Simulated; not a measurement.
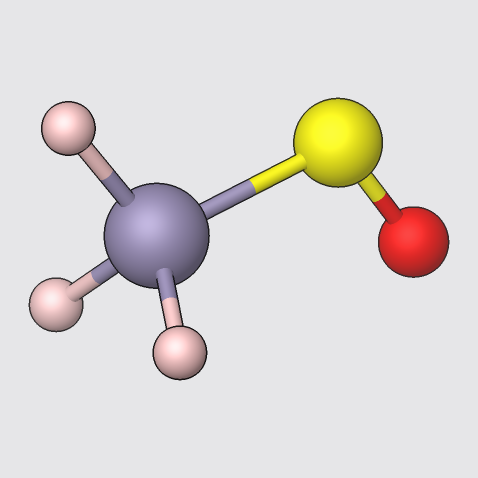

Simulated data, not a measurement (program: the program).

The picture shows a molecular structure as a ball-and-stick model. Colours: oxygen red, sulfur yellow, tin purple, hydrogen pink.

The species has charge −1 and is a spin singlet.

### Give the formula.

H3OSSn(-), 6 atoms: 3 hydrogen, 1 oxygen, 1 sulfur and 1 tin.

### Count the bonded pairs by element.

3 Sn–H, 1 O–S, 1 S–Sn.

### Give a SMILES string for it.

[O-][S][SnH3]

### How many atoms are distinct by symmetry?

5: 1 O, 1 S, 1 Sn, 2 H, 1 H.

The PBE0-D4/def2-TZVPD relaxation behind this (6 atoms in its input) took 38 s (wall time) on 2 threads of Arm Neoverse V1. The host was shared with other jobs. The program was a development build.
